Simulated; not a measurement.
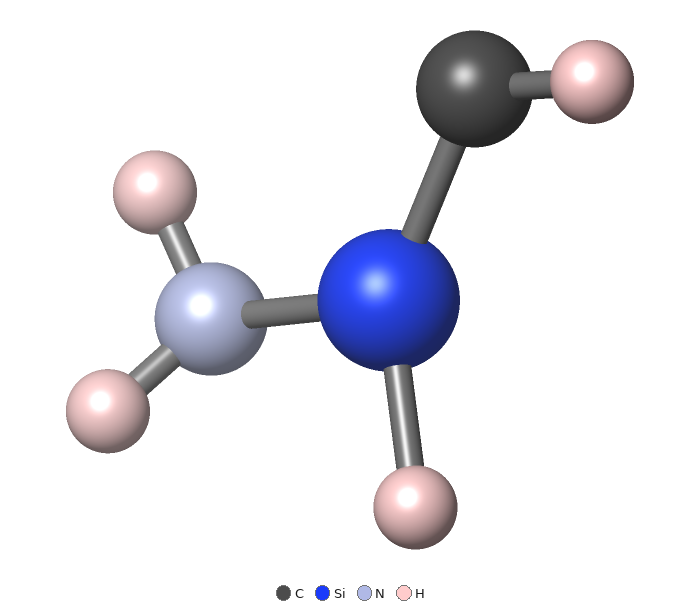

Every bond is drawn as one stick, whatever its order.

The species has charge −1 and is a spin singlet. The computed structure is the end point of a PBE0-D4/def2-TZVPD optimisation. No frequency run is at hand to confirm it as a minimum.

What does the picture show?

The species is CH4NSi(-). This geometry has C1 symmetry. Coordination: 1 C bent; 1 Si trigonal planar; 1 N trigonal pyramidal.

The PBE0-D4/def2-TZVPD run behind this (7 atoms in its input) took 23 s of wall time on 2 threads of Arm Neoverse V2. The host was shared with other jobs. The program was a development build.
